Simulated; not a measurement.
A series of calculations on HfN₂H₅Cl₃

### Relaxation

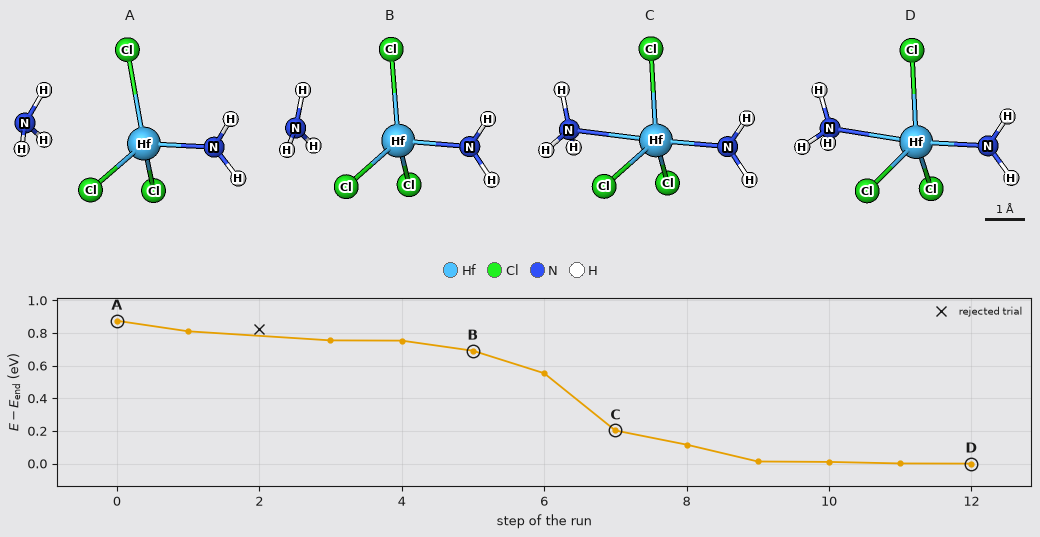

Frames of a relaxation of HfN₂H₅Cl₃, marked on the history of the run. A ball-and-stick model, seen at a tilt.

The run was meant to prepare an end point of a later path (reaction) calculation, from a guessed geometry; whether the relaxed structure still is that end point isn't judged here.

All numbers below come from RKS PBE-D4/def2-SVP. Set-up: no spin polarisation; force threshold 0.03 eV/Å; at most 50 steps.

**Describe the path.**

The largest move after the best rigid fit is that of an N atom, 0.71 Å. By element the largest moves are N 0.71 Å, Cl 0.22 Å, H 0.22 Å, Hf 0.21 Å. Some distances before and after: Hf–N 3.405 → 2.496 Å, H–Hf 3.341 → 3.041 Å, H–Hf 3.227 → 3.006 Å, Cl–Hf 2.481 → 2.392 Å. New bonds form, among them: Hf–N (3.40 → 2.50 Å). Among the angles between lasting bonds that change: Cl–Hf–N 102.6° → 93.9°, Cl–Hf–Cl 119.9° → 124.2°, Cl–Hf–N 102.9° → 98.6°. After 11 accepted moves (12 points after the start) the energy has fallen by 0.876 eV. The largest force component goes from 1.2 to 0.019 eV/Å. The line search rejected the trial step at point 2 of the run, counted from 0. Cost: 30 s on 4 threads of Arm Neoverse V2 (shared host), peak memory 0.22 GiB. From step 0 to 5: an N atom moves most (0.32 Å), energy −0.184 eV. From step 5 to 7: an N atom moves most (0.39 Å), energy −0.489 eV. From step 7 to 12: a Cl atom moves most (0.20 Å), energy −0.203 eV.

Limits of the set-up: the start holds two separate molecules, 2.6 Å apart at their closest, whose relative position is a soft coordinate.

### Relaxation

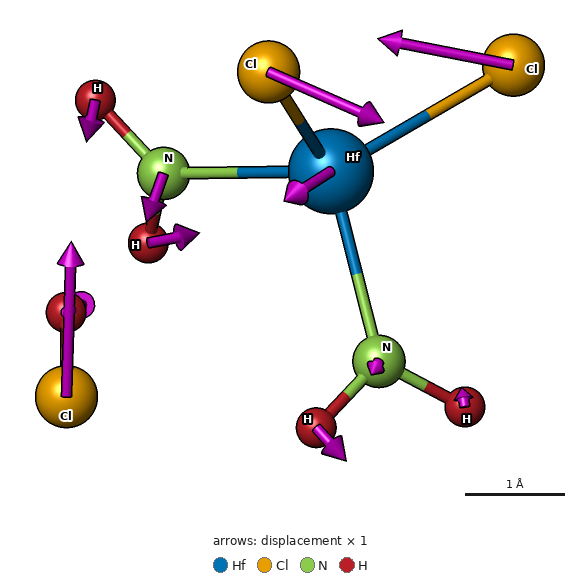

A relaxation of HfN2H5Cl3. The starting structure is drawn; purple arrows show the displacements, at their true length. The two geometries are superimposed by the best rigid fit.

A ball-and-stick model, seen at a tilt.

The run was meant to prepare an end point of a later path (reaction) calculation, from a guessed geometry; whether the relaxed structure still is that end point isn't judged here.

The calculation used an electronic-structure code, RKS PBE-D4/def2-SVP. Set-up: no spin polarisation; force threshold 0.03 eV/Å; at most 50 steps.

> Describe the change and its energy.

A Cl atom moves most after the best rigid fit: 1.64 Å. Largest moves by element: Cl 1.64 Å, H 1.46 Å, Hf 0.81 Å, N 0.54 Å. Near-neighbour distances that change, for instance: Cl–H 1.353 → 2.966 Å, Cl–Hf 3.722 → 2.406 Å, H–N 2.243 → 1.030 Å, Hf–N 2.160 → 2.427 Å. New bonds form, among them: Cl–Hf (3.72 → 2.41 Å), H–N (2.24 → 1.03 Å). Bonds break, among them: Cl–H (1.35 → 2.97 Å). Among the angles between lasting bonds that change: Cl–Hf–N 108.8° → 163.6°, Cl–Hf–N 111.9° → 78.4°, Cl–Hf–Cl 111.9° → 95.9°. The energy falls by 41.6 kcal/mol in 30 accepted moves (31 points after the start). The largest force component goes from 1.2 to 0.012 eV/Å. The line search rejected the trial step at point 21 of the run, counted from 0.

Limits of the set-up: the start holds two separate molecules, 2.2 Å apart at their closest, whose relative position is a soft coordinate.

### Path

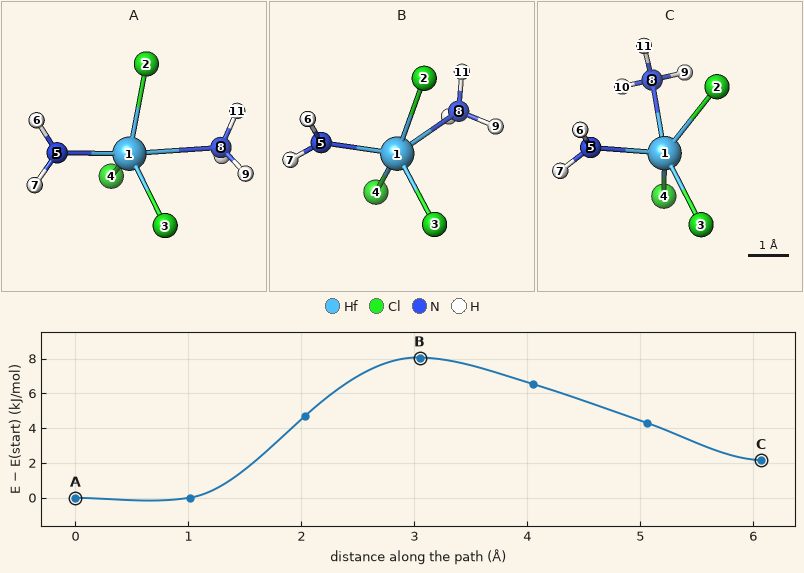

A nudged-elastic-band calculation for HfN2H5Cl3. Images are numbered from 0 (start) to 6 (end). Frames A to C are images 0, 3, 6. A ball-and-stick model, seen from a free direction.

All numbers below come from RKS PBE-D4/def2-SVP. Run with 5 movable images; climbing image; force threshold 0.05 eV/Å; iteration limit 60; starting path through a guess of the saddle point.

### Read off the barrier and say what moves.

The highest point, image 3, lies 8.1 kJ/mol above the start and 5.9 kJ/mol above the end; the end is at +2.2 kJ/mol relative to the start. No bond forms or breaks between the ends. Among the angles between lasting bonds that change up to the highest image: N5–Hf1–N8 174.0° → 134.6°, Cl2–Hf1–Cl4 117.8° → 149.4°. The band converged in 19 iterations. The largest component of the band force went from 4.3 to 0.037 eV/Å. The climbing image converged on the top of the path. Its vibrational analysis gives 2 imaginary modes over 30i cm⁻¹, so it isn't confirmed as a transition state.

The run took 3.5 min on 4 threads of Arm Neoverse V2 (shared host), peak memory 0.24 GiB.
